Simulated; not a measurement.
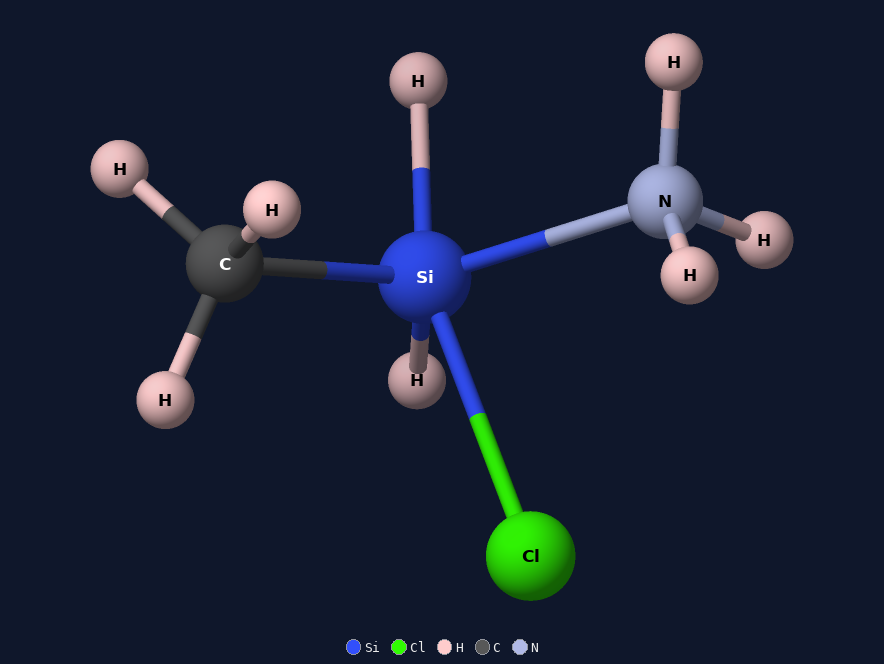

Ball-and-stick drawing of a structure.

The geometry was computed by an optimisation with PBE0-D4/def2-TZVP.

Which formula does it have?

Answer. CH₈ClNSi, 12 atoms: 1 carbon, 8 hydrogen, 1 chlorine, 1 nitrogen and 1 silicon.

Count the bonded pairs by element.

Answer. 3 N–H, 3 C–H, 2 Si–H, 1 Cl–Si, 1 C–Si, 1 N–Si. Sticks follow a distance rule.

The parts below concern this one geometry. Atoms keep their numbers from picture to picture.

## Shape

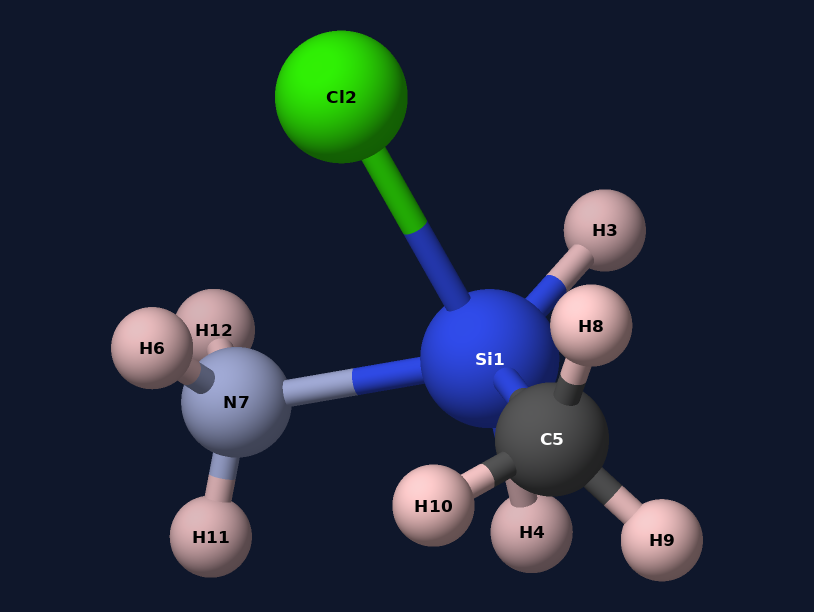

Give the bond lengths.

```tsv
bond	length (Å)
Si1–Cl2	2.360
Si1–H3	1.482
Si1–H4	1.531
Si1–C5	1.866
Si1–N7	1.959
C5–H8	1.089
C5–H9	1.092
C5–H10	1.095
H6–N7	1.019
N7–H11	1.016
N7–H12	1.017
```

## Vibrations

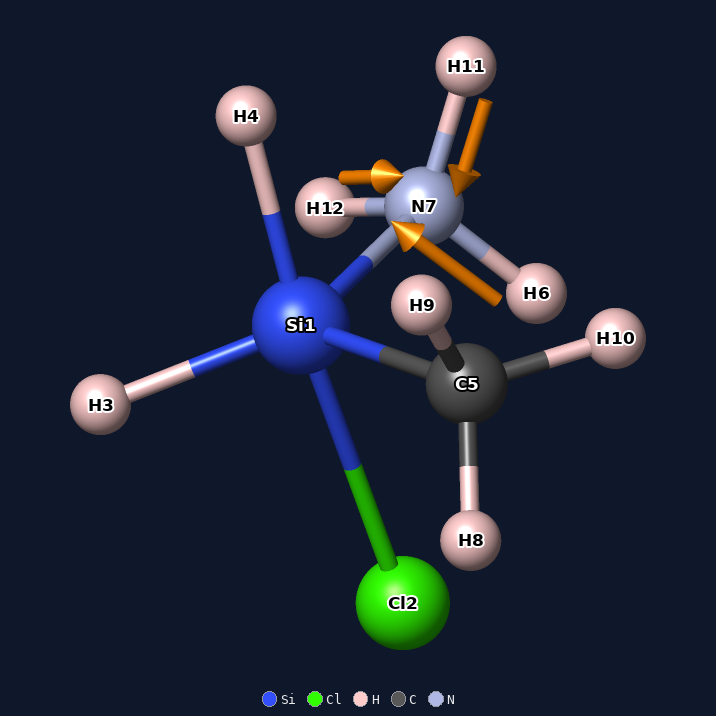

The arrows show one normal mode. Harmonic vibrations computed with RKS PBE0-D4/def2-TZVP at a stationary point of the same level.

What kind of motion is it?

Answer. Mostly in-phase stretching of 3 N–H bonds.

Estimate its harmonic wavenumber.

Answer. 3436 cm⁻¹; it is mode 28 of 30 counted from the lowest.

## Dipole moment

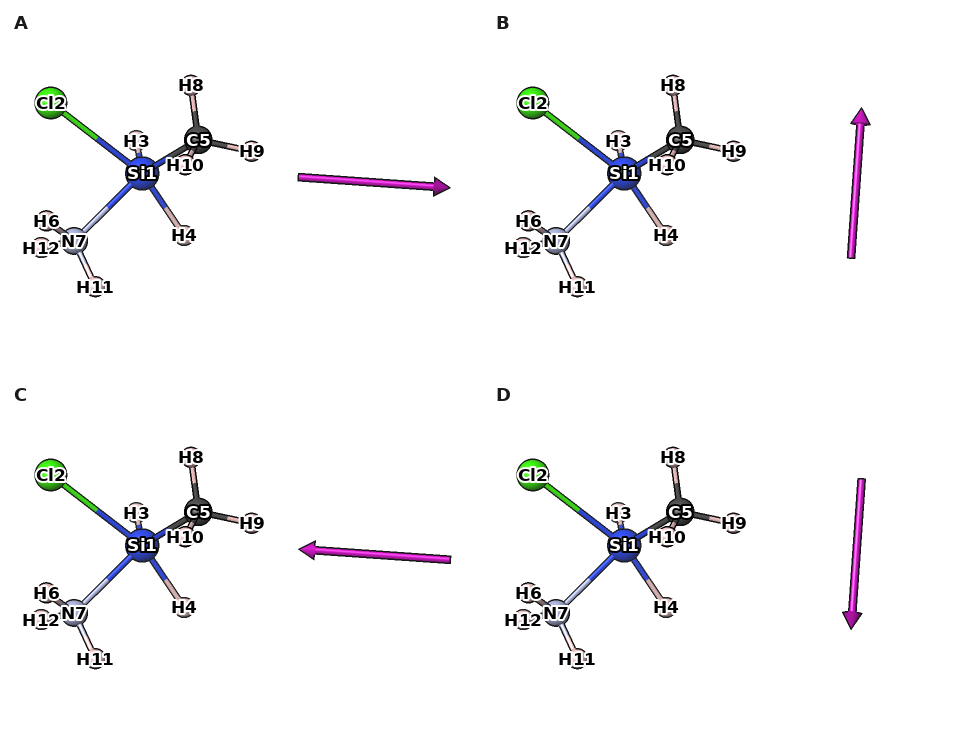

The same molecule four times, each with an arrow. Method: RKS PBE0-D4/def2-TZVP.

Which arrow points along the dipole moment, from the negative to the positive end?

Answer. D. The dipole moment is 5.41 D; it points from the side of H8 to the side of H11 (the outermost atoms at the two ends).

## Electronic properties

Method: RKS B3LYP-D4/def2-TZVPP.

Estimate the dispersion correction.

Answer. −40.1 kJ/mol.

Wall time of the runs with 12 atoms in the input: B3LYP-D4/def2-TZVPP, 3 s; PBE0-D4/def2-TZVP, 99 s; PBE0-D4/def2-TZVP vibrational analysis, 2.3 min. They ran on 4 threads of Arm Neoverse V1. Launch command: `dft run in.yaml --threads 4 --pin off --events-out ev --progress --plain --max-ram 9574MiB`. The times give a sense of scale, and aren't a controlled comparison. The hosts were shared with other jobs. The program was a development build.
